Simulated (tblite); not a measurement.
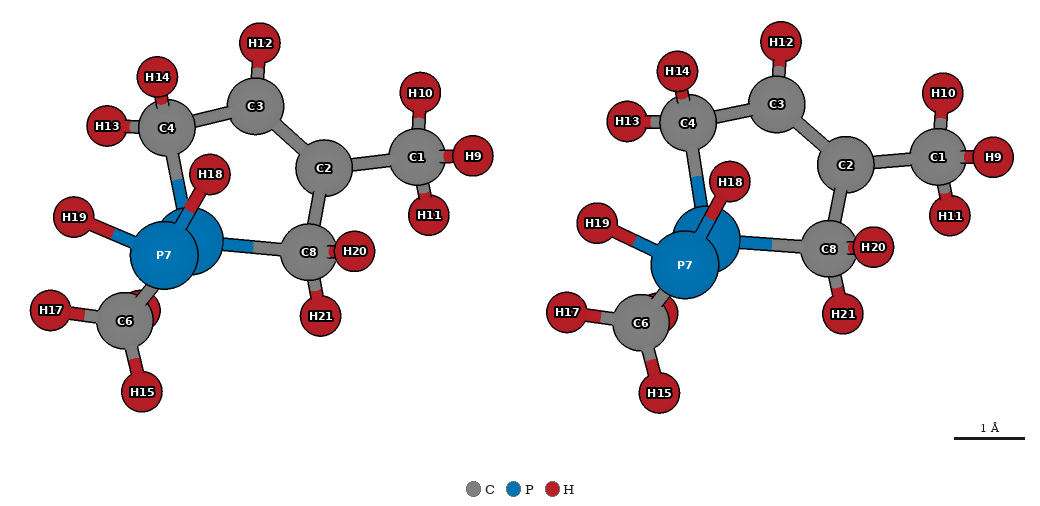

Two geometries of C₆H₁₃P₂ (charge +1), drawn at one scale. One is the start of a relaxation, the other its converged end. The picture is a ball-and-stick view, seen at a tilt.

Level of theory: GFN2-xTB geometry optimisation, gas phase in tblite. 

> Which of the two is the end point?

The right one is the relaxed one. Over 47 geometry steps the energy falls by 0.258 eV. A P atom moves most after the best rigid fit: 0.15 Å. Largest moves by element: P 0.15 Å, H 0.12 Å, C 0.08 Å. Among the contacts that change: P–P 2.104 → 2.168 Å, C–P 1.787 → 1.841 Å, C–P 1.780 → 1.814 Å, C–C 1.494 → 1.516 Å. Bond angles that change, for instance: P–P–H 99.1° → 91.0°, P–P–H 99.6° → 91.8°, C–P–P 114.4° → 119.7°. Cost: 0.25 s on 1 thread of AMD EPYC 9R45 96-Core Processor (shared host).
